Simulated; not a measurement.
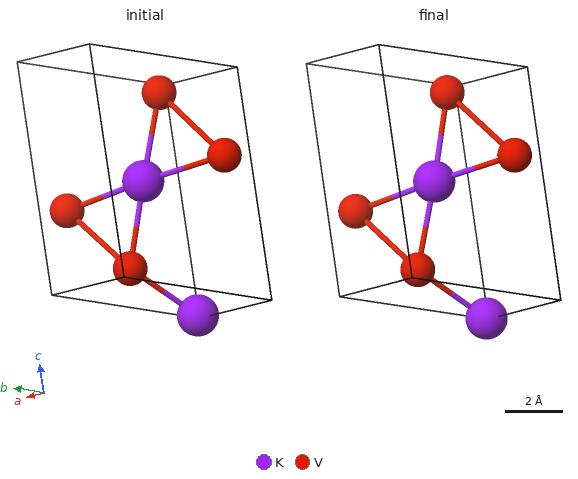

The structure of a crystal of KV₂ (built on the fluorite_225 type) (coarse preliminary run) before (left) and after (right) a relaxation, at one scale.

A ball-and-stick model of the cell of the calculation, seen from a free direction.

Computed with DFT PBE, scalar-relativistic, plane waves, PAW. Settings: plane-wave cutoff 420 eV; k-point mesh 6 × 6 × 6; occupations gaussian; smearing width 0.1 eV; collinear spin; cell and atoms relaxed; force threshold 0.015 eV/Å; at most 120 steps.

Q: Summarise the run.

A: The run was cut off at its time limit before the relaxation converged, so the last structure is only a point on the way. The atom that moves furthest relative to the cell is a K atom (0.081 Å along [3 −1 −2]). By element the largest moves are K 0.081 Å, V 0.077 Å. The volume changes by +0.1 %, with a 5.195 → 5.163 Å (−0.6 %), b 5.303 → 5.332 Å (+0.6 %), c 9.012 → 8.983 Å (−0.3 %), α 73.5° → 74.1°, β 74.0° → 74.9°. Among the contacts that change: K–V 3.339 → 3.234 Å, K–V 3.028 → 3.131 Å, K–V 3.309 → 3.227 Å, V–V 3.845 → 3.920 Å. The space group stays P1 (No. 1). Over 1 geometry step the energy falls by 15.1 meV per atom. The largest force component goes from 0.39 to 0.2 eV/Å. Pressure: 0.10 GPa at the start and 0.03 GPa at the end. Cost: 26 min on 1 thread of Arm Neoverse N1 (shared host), peak memory 1.6 GiB.
